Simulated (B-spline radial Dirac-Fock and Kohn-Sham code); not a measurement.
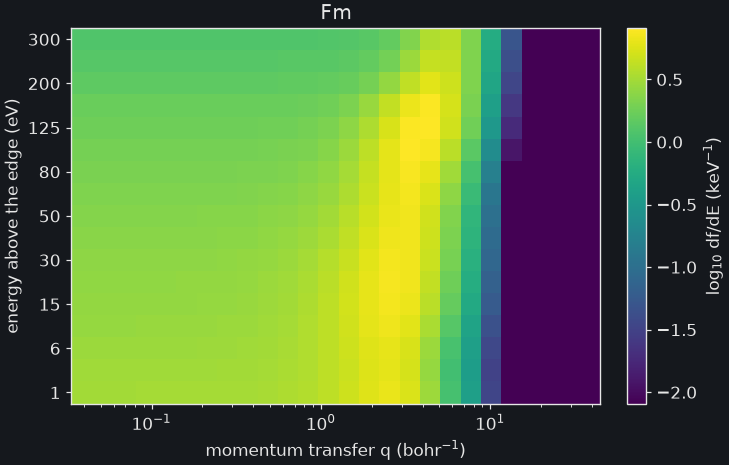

The generalised oscillator strength of one subshell against momentum transfer and energy above the edge (a Bethe surface; one row an energy, not to scale). Species: the fermium atom, O3 (5p3/2) edge at 268.7 eV (a computed orbital energy). The calculation used first Born approximation, a Dirac–Hartree–Slater potential with a Latter tail, continuum alone (no white lines) (a B-spline radial atomic code).

At 150 eV above the edge the optical limit (small q) is 1.65 keV⁻¹; the strength rises to 7.71 keV⁻¹ at q ≈ 4.4 bohr⁻¹ (the Bethe ridge) and has dropped to half near q ≈ 6.5 bohr⁻¹. At 30 eV above the edge the optical limit is 2.48 keV⁻¹.
